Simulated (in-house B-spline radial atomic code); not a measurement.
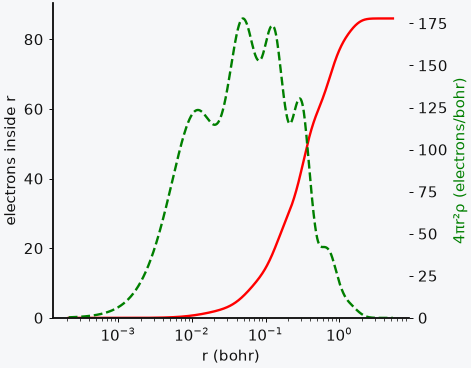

The Am⁹⁺ ion; electrons: [Xe] 4f14 5d10 5f3 6s2 6p3 (high spin). The calculation used an in-house B-spline radial code at this level: non-relativistic B97-1, spin-polarised, spherical density, exact exchange averaged over the configuration, point nucleus, basis-set limit.

The plot shows the number of electrons inside radius r (solid) and the radial density 4πr²ρ (dashed).

### What does the plot show?

The count levels off at 86 electrons. Half of them lie within 0.308 bohr, 90 % within 1.02 bohr and 99 % within 1.93 bohr. The radial density has minima at 0.020, 0.081, 0.21 and 0.59 bohr, where the count stands at 1.9, 11.4, 30.9 and 63.0; these part the shells that the density resolves.

The run behind this took 0.91 s on one thread (processor not recorded).
